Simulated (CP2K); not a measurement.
**VH3SO3 (VS(OH)3): IPEA1-xTB**

Aim: the energy change on altering one bond length of VH3SO3 (VS(OH)3) at IPEA1-xTB, from 2 runs. Input form: an ASE script.

Program for the calculation: CP2K 2026.2.

3 further runs of the same task are left out: 2 that didn't finish, 1 set aside as unsound or not needed.

**1. The system as given**

VH3SO3 has 8 atoms, charge 0, and is taken as a singlet. SMILES: `[OH][V]([OH])([OH])=[S]`. Geometry: a GFN2-xTB relaxation, a rough one for these elements and not checked as a minimum. This is one conformer, not always the lowest.

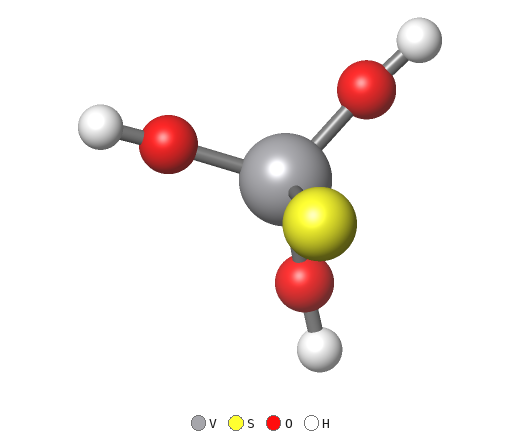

The structure, seen from a chosen angle (vanadium grey, sulfur yellow, oxygen red, hydrogen white).

**2. Energy and forces at IPEA1-xTB**

File molecule.xyz:

```xyz
8

V     -0.000340     0.002730     0.004720
S      0.016920    -0.021070     2.068050
O      1.556100     0.295570    -0.350690
H      2.498610     0.465030    -0.353630
O     -1.036440     1.208830    -0.320130
H     -1.661600     1.933690    -0.341540
O     -0.528270    -1.490370    -0.353810
H     -0.844990    -2.394390    -0.352970
```

File run.py:

```python
import numpy as np
from ase.io import read
from ase.calculators.cp2k import CP2K

atoms = read("molecule.xyz")
atoms.set_cell([12.2, 12.3, 10.4])
atoms.center()
template = """
&FORCE_EVAL
    METHOD Quickstep
    &DFT
        # Quickstep
        &QS
            METHOD XTB
            EPS_DEFAULT 1.0E-10
            &XTB
                GFN_TYPE TBLITE
                &TBLITE
                    METHOD IPEA1
                &END TBLITE
                CHECK_ATOMIC_CHARGES F
            &END XTB
        &END QS
        &POISSON
            PERIODIC NONE
            POISSON_SOLVER ANALYTIC
        &END POISSON
        &SCF
            SCF_GUESS ATOMIC
            EPS_SCF 1.0E-07
            MAX_SCF 150
            ADDED_MOS 8
            &DIAGONALIZATION
                ALGORITHM STANDARD
            &END DIAGONALIZATION
            &MIXING
                METHOD DIRECT_P_MIXING
                ALPHA 0.4
            &END MIXING
            &SMEAR ON
                METHOD FERMI_DIRAC
                ELECTRONIC_TEMPERATURE [K] 300
            &END SMEAR
        &END SCF
        &PRINT
            &MOMENTS
                PERIODIC F
                REFERENCE COM
                MAX_MOMENT 1
            &END MOMENTS
            &MO ON
                ENERGIES T
                OCCUPATION_NUMBERS T
                NDIGITS 6
                &EACH
                    QS_SCF 0
                &END EACH
                ADD_LAST NUMERIC
            &END MO
            &HIRSHFELD OFF
            &END HIRSHFELD
        &END PRINT
    &END DFT
    &SUBSYS
    &END SUBSYS
&END FORCE_EVAL
"""
cp2k = CP2K(command="cp2k.psmp -s", label="mol", inp=template, basis_set=None, basis_set_file=None, potential_file=None, pseudo_potential=None, xc=None, cutoff=None, max_scf=None, charge=None, uks=False,
            force_eval_method=None, print_level="LOW", poisson_solver=None, stress_tensor=False)
atoms.calc = cp2k
print("E / eV:", round(atoms.get_potential_energy(), 6))
forces = atoms.get_forces()
print(np.array2string(forces, precision=5, suppress_small=True))
print("largest force / (eV/A): %.4f" % np.linalg.norm(forces, axis=1).max())
```

Command:

```bash
$ OMP_NUM_THREADS=1 python run.py
```

What it wrote:

```text
E / eV: -579.851987
[[-0.02971  0.02435 -1.16681]
 [ 0.00477 -0.00578  0.73343]
 [-0.05776 -0.01972  0.20493]
 [-0.47478 -0.08204 -0.0581 ]
 [ 0.0601  -0.07171  0.17329]
 [ 0.31277 -0.35976 -0.03563]
 [ 0.02055  0.04584  0.20933]
 [ 0.16406  0.46883 -0.06043]]
largest force / (eV/A): 1.1674
```

mol.out (excerpt; [...] marks lines left out):

```text
CP2K| version string:                                       CP2K version 2026.2
[...]
 GLOBAL| Method name                                                        CP2K
[...]
 GLOBAL| Run type                                                   ENERGY_FORCE
[...]
 *** WARNING in qs_kind_types.F:2330 :: Information provided in the input ***
 *** file regarding BASIS for KIND <V> will be ignored!                   ***
 *** WARNING in qs_kind_types.F:2330 :: Information provided in the input ***
 *** file regarding BASIS for KIND <S> will be ignored!                   ***
 *** WARNING in qs_kind_types.F:2330 :: Information provided in the input ***
 *** file regarding BASIS for KIND <O> will be ignored!                   ***
 *** WARNING in qs_kind_types.F:2330 :: Information provided in the input ***
 *** file regarding BASIS for KIND <H> will be ignored!                   ***
[...]
                             - Atoms:                                          8
[...]
                             - Spherical basis functions:                     39
[...]
 Number of electrons:                                                         32
[...]
  *** SCF run converged in    35 steps ***
[...]
  Fermi energy:                                                -0.30875729719353
[...]
 TB_DIPOLE| Moment [Debye]         -0.02432758       0.02725030      -2.55535098
 TB_DIPOLE| Derivative [a.u.]       0.00000000       0.00000000       0.00000000
[...]
 ENERGY| Total FORCE_EVAL ( QS ) energy [hartree]            -21.309169343684864
[...]
```

Wall time 1.2 s (1 thread of Arm Neoverse N1, shared host); peak memory 0.14 GiB.

**3. The distorted shape, same level**

File molecule.xyz:

```xyz
8

V      0.374746    -0.432174     0.017566
S      0.392006    -0.455974     2.080896
O      1.931186    -0.139334    -0.337844
H      2.873696     0.030126    -0.340784
O     -0.661354     0.773926    -0.307284
H     -1.661600     1.933690    -0.341540
O     -0.153184    -1.925274    -0.340964
H     -0.469904    -2.829294    -0.340124
```

File job.py:

```python
import numpy as np
from ase.io import read
from ase.calculators.cp2k import CP2K

atoms = read("molecule.xyz")
atoms.set_cell([12.5, 12.8, 10.4])
atoms.center()
template = """
&FORCE_EVAL
 METHOD Quickstep
 &DFT
  CHARGE 0
  MULTIPLICITY 1
  &QS
   METHOD XTB
   EPS_DEFAULT 1.0E-10
   &XTB
    GFN_TYPE TBLITE
    &TBLITE
     METHOD IPEA1
    &END TBLITE
    CHECK_ATOMIC_CHARGES F
   &END XTB
  &END QS
  # no periodic images
  &POISSON
   PERIODIC NONE
   POISSON_SOLVER ANALYTIC
  &END POISSON
  &SCF
   SCF_GUESS ATOMIC
   EPS_SCF 1.0E-07
   MAX_SCF 150
   ADDED_MOS 8
   &DIAGONALIZATION
    ALGORITHM STANDARD
   &END DIAGONALIZATION
   &MIXING
    METHOD DIRECT_P_MIXING
    ALPHA 0.4
   &END MIXING
   &SMEAR ON
    METHOD FERMI_DIRAC
    ELECTRONIC_TEMPERATURE [K] 300
   &END SMEAR
  &END SCF
  # extra output
  &PRINT
   &MOMENTS
    PERIODIC F
    REFERENCE COM
    MAX_MOMENT 1
   &END MOMENTS
   &MO ON
    ENERGIES T
    OCCUPATION_NUMBERS T
    NDIGITS 6
    &EACH
     QS_SCF 0
    &END EACH
    ADD_LAST NUMERIC
   &END MO
   &HIRSHFELD OFF
   &END HIRSHFELD
  &END PRINT
 &END DFT
 &SUBSYS
 &END SUBSYS
&END FORCE_EVAL
"""
calc = CP2K(command="cp2k.psmp -s", label="molecule", inp=template, basis_set=None, basis_set_file=None, potential_file=None, pseudo_potential=None, xc=None, cutoff=None, max_scf=None, charge=None, uks=False,
            force_eval_method=None, print_level="LOW", poisson_solver=None, stress_tensor=False)
atoms.calc = calc
print("E / eV:", round(atoms.get_potential_energy(), 6))
forces = atoms.get_forces()
print(np.array2string(forces, precision=5, suppress_small=True))
print("largest force / (eV/A): %.4f" % np.linalg.norm(forces, axis=1).max())
```

Command:

```bash
$ OMP_NUM_THREADS=1 python job.py
```

What it wrote:

```text
E / eV: -575.978258
[[-0.06996  0.07066 -1.02819]
 [-0.00613  0.00688  0.75942]
 [-0.06257  0.03165  0.16681]
 [-0.49057 -0.08916 -0.06192]
 [-4.22327  4.8961  -0.15104]
 [ 4.70834 -5.4579   0.20796]
 [-0.02905  0.05844  0.17137]
 [ 0.17321  0.48333 -0.06442]]
largest force / (eV/A): 7.2111
```

molecule.out (excerpt; [...] marks lines left out):

```text
CP2K| version string:                                       CP2K version 2026.2
[...]
 GLOBAL| Method name                                                        CP2K
[...]
 GLOBAL| Run type                                                   ENERGY_FORCE
[...]
 *** WARNING in qs_kind_types.F:2330 :: Information provided in the input ***
 *** file regarding BASIS for KIND <V> will be ignored!                   ***
 *** WARNING in qs_kind_types.F:2330 :: Information provided in the input ***
 *** file regarding BASIS for KIND <S> will be ignored!                   ***
 *** WARNING in qs_kind_types.F:2330 :: Information provided in the input ***
 *** file regarding BASIS for KIND <O> will be ignored!                   ***
 *** WARNING in qs_kind_types.F:2330 :: Information provided in the input ***
 *** file regarding BASIS for KIND <H> will be ignored!                   ***
[...]
                             - Atoms:                                          8
[...]
                             - Spherical basis functions:                     39
[...]
 Number of electrons:                                                         32
[...]
  *** SCF run converged in    45 steps ***
[...]
  Fermi energy:                                                -0.36481524561255
[...]
 TB_DIPOLE| Moment [Debye]         -0.52837584       0.61256402      -2.57055873
 TB_DIPOLE| Derivative [a.u.]       0.00000000       0.00000000       0.00000000
[...]
 ENERGY| Total FORCE_EVAL ( QS ) energy [hartree]            -21.166812418596969
[...]
```

It took 1.3 s on 1 thread of Arm Neoverse N1, shared host; peak memory 0.14 GiB.

**4. Outcome**

At IPEA1-xTB:

```
                                                         quantity         value
                                        first shape: total energy  -21.30917 Eh
           first shape: dipole moment (from atomic charges alone)        2.56 D
                                         first shape: HOMO energy     -10.86 eV
                                         first shape: LUMO energy      -7.50 eV
                                       first shape: HOMO–LUMO gap       3.36 eV
                                    distorted shape: total energy  -21.16681 Eh
       distorted shape: dipole moment (from atomic charges alone)        2.69 D
                                     distorted shape: HOMO energy     -10.77 eV
                                     distorted shape: LUMO energy      -9.10 eV
                                   distorted shape: HOMO–LUMO gap       1.66 eV
energy change with the O5–H6 bond stretched from 0.957 to 1.532 Å      3.874 eV
```

In words: One bond (distorted shape) is far stretched, which a spin-restricted single reference describes badly. With the O5–H6 bond stretched from 0.957 to 1.532 Å the energy rises by 3.87 eV (89 kcal/mol). The first shape isn't relaxed at this level, so the change isn't measured from a minimum. A restricted reference can't describe the breaking bond well at this length. The dipole (first shape) comes from point charges on the atoms alone, without atomic dipoles, so it is partial. The dipole (distorted shape) comes from point charges on the atoms alone, without atomic dipoles, so it is partial.
